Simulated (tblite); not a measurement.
**C3H9GeOSi: frequency calculation**

The run: frequency calculation of C3H9GeOSi, multiplicity 2. Method and program: GFN2-xTB harmonic vibrations, gas phase (tblite 0.8.0).

It belongs to a series of runs on one base structure; here: H removed from sp3 C.

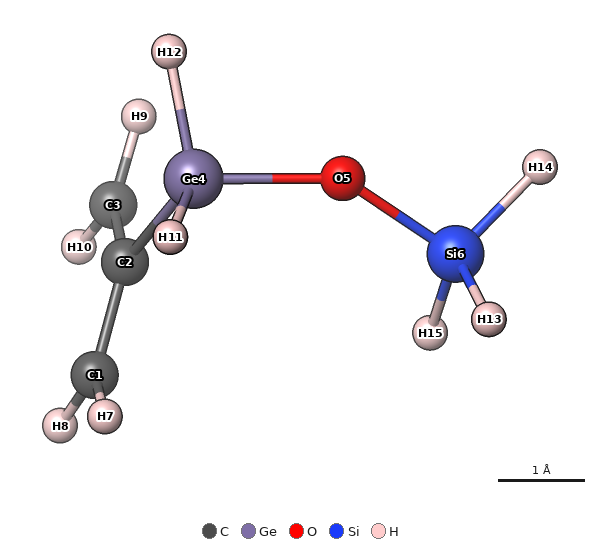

*The structure as given in the input (ball-and-stick view, seen at a tilt; atoms are numbered from 1 in the order of the input). Sticks mark near contacts.*

Bond lengths as drawn: C–C 1.38 Å, C–Ge 1.98 Å, C–H 1.08 Å, Ge–H 1.51 to 1.52 Å, Ge–O 1.75 Å, H–Si 1.46 to 1.47 Å and O–Si 1.62 Å.

**The input**
```
{"job": {"kind": "ir", "xc": "GFN2-xTB", "basis": "xTB"}, "charge": 0, "multiplicity": 2}
C      1.601709    -1.424745    -0.533932
C      1.328143    -0.223461     0.076593
C      1.710403     0.069679     1.364864
Ge     0.282905     1.124626    -0.924693
O     -1.387657     1.029612    -0.419599
Si    -2.634950     0.049352    -0.084888
H      1.288231    -1.613129    -1.547147
H      2.133950    -2.210572    -0.022752
H      1.468802     1.020413     1.810332
H      2.255977    -0.639131     1.966725
H      0.274015     0.866852    -2.418733
H      0.600728     2.560907    -0.587880
H     -3.265885    -0.346393    -1.345341
H     -3.499310     0.884846     0.742963
H     -2.161476    -1.140868     0.628124
```

The first line tells a small driver script what to run in tblite; the rest is the geometry in Å.

Launch command:
```bash
OMP_NUM_THREADS=1 python <driver script> task.json out
```

**Output**
```
mode    cm-1     km/mol
  1       9.0      0.09
  2      18.5      0.05
  3      45.1      0.66
  4      70.6      3.14
  5     149.5      7.33
  6     210.8      0.48
  7     308.9      5.83
  8     395.3      0.67
  9     398.4     33.19
 10     403.2     36.08
 11     460.8     76.08
 12     518.8      3.66
 13     528.3      4.31
 14     610.9     49.65
 15     625.6     33.91
 16     629.3     50.01
 17     689.9    453.77
 18     758.8     97.75
 19     760.1     53.17
 20     762.2     25.65
 21     774.1    376.88
 22     791.9    217.84
 23     825.1    331.30
 24     943.6      1.95
 25     951.8    365.50
 26    1028.6      1.89
 27    1274.7      0.93
 28    1357.5      4.47
 29    1448.1      0.04
 30    1453.5      0.31
 31    1853.1    307.98
 32    1941.6    473.06
 33    2210.6    377.88
 34    2238.2    261.39
 35    2277.8    246.06
 36    3074.0     11.25
 37    3077.5     20.24
 38    3108.4      5.24
 39    3114.3     61.44
```

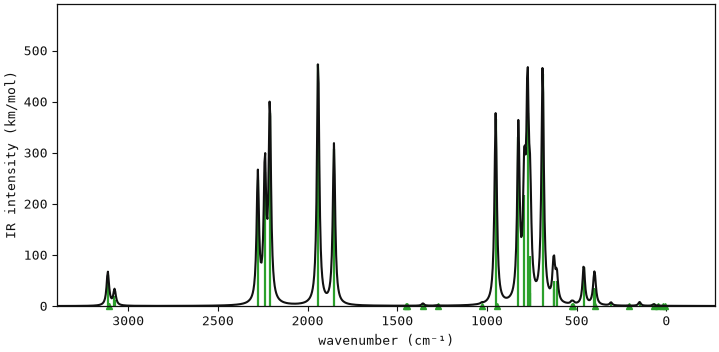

*Harmonic infrared spectrum, unscaled: sticks (degenerate modes added up, dark ones marked on the axis) with a Lorentzian envelope of 16 cm⁻¹ full width, scaled to the tallest stick.*

39 modes from 9 to 3114 cm⁻¹, none imaginary. The strongest line is at 1942 cm⁻¹ (473 km/mol).

**Summary**

- outcome: converged
- total energy: −509.0719 eV
- zero-point energy: 60.1820 kcal/mol
- hardware: 1 CPU thread, shared host
- wall time: 0.8 s
- peak memory: 0.18 GiB

Hardware: one thread of Intel Xeon Platinum 8259CL. The machine was shared with other jobs.
